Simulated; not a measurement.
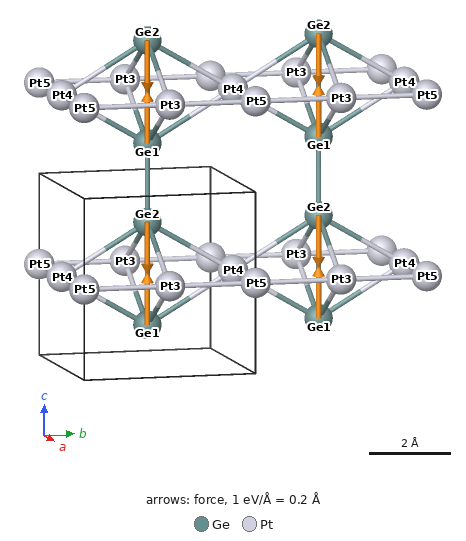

Starting geometry of solid Ge2Pt3 (a generated structure, set up in P4/mmm) (coarse preliminary run) with the computed forces as orange arrows. Style: ball-and-stick. Shown: the cell of the calculation, repeated 1 × 2 × 2 with one cell outlined, slightly off an axis.

The calculation used DFT PBE, scalar-relativistic, plane waves, PAW. Settings: plane-wave cutoff 420 eV; k-point mesh 4 × 4 × 4; occupations gaussian; smearing width 0.1 eV; no spin polarisation; cell and atoms relaxed; force threshold 0.04 eV/Å; at most 70 steps.

### What follows when this structure is relaxed?

It isn't relaxed: the largest force vector, on Ge atoms, is 6.63 eV/Å. The atoms end up moving mostly along the starting forces (cosine between the two patterns 1.00). Over 7 accepted moves (9 points after the start) the energy falls by 1227 meV per atom. Largest force component: 6.6 eV/Å at the start, 0.0063 eV/Å at the end. Pressure: 67.11 GPa at the start and 0.03 GPa at the end. The SCF was repeated twice at an unchanged geometry on a basis and grid sized afresh for the cell, which shifted the energy by 15.5 meV per atom at most. The largest moves relative to the cell, 0.20 Å, are those of Ge1 and Ge2. Ge1 goes along +c. Pt stays in place. Cell: a = b 4.400 → 4.940 Å (+12.3 %), c 4.563 → 5.145 Å (+12.8 %). Volume +42.1 %. Some distances before and after: Ge1–Ge2 1.979 → 2.635 Å, Pt3–Pt5 2.200 → 2.470 Å, Ge1–Pt3 2.551 → 2.771 Å, Ge1–Ge2 (another image) 2.584 → 2.510 Å. Bond angles that change, for instance: Pt3–Ge1–Pt3 119.2° → 126.1°, Ge1–Pt3–Ge1 119.2° → 126.1°, Ge2–Ge1–Pt3 120.4° → 116.9°. The space group stays P4/mmm (No. 123).

Timing: the PBE cell relaxation behind this (5 atoms in its input) needed 24 s of wall time on one thread of AMD EPYC 9R45 (Zen 5), with a peak memory of 0.47 GiB. Command: `dft run input.yaml --threads 1 --pin off --max-ram 2560MiB --backend cpu --events-out ev --progress --plain --runs-dir out`. The host was shared, and the program was a development build.
